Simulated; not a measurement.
# Al₃InAs₄: crystal structure

Al₃InAs₄ in the cubic space group P4̄3m, a = 5.723 Å. This is the relaxed structure, by LDA.

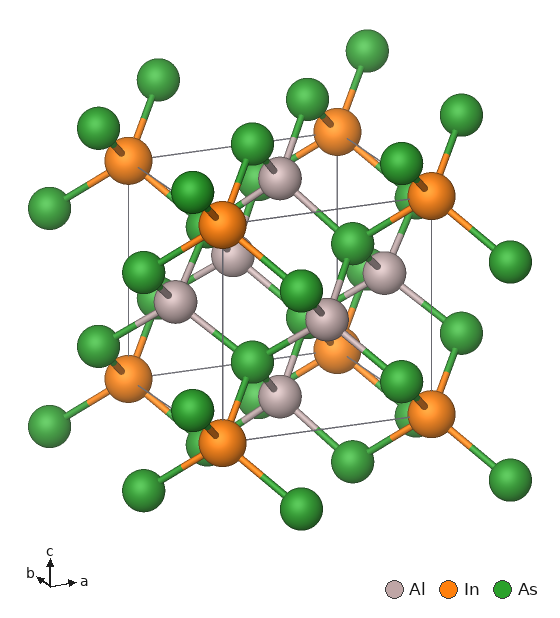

Thin lines mark the conventional cell. Atoms beyond the cell are drawn where they complete the neighbours of those inside.

## Read from the plot

1. By how many As atoms is Al surrounded, and in which shape?
2. By how many As atoms is In surrounded, and in which shape?
3. And seen from As: to which atoms is it bound?

## Answers

1. Four As, at the corners of a tetrahedron, 2.45 Å away.
2. Four As, at the corners of a regular tetrahedron, 2.58 Å away.
3. To three Al and one In.

This arrangement was built for the calculation; it isn't taken from a measured crystal.

Measured cost: 6 s on 8 threads of Arm Neoverse N1, shared host (cell relaxation, LDA, Al3InAs4, 8 atoms, k-mesh 6×6×6, cutoff 420 eV).
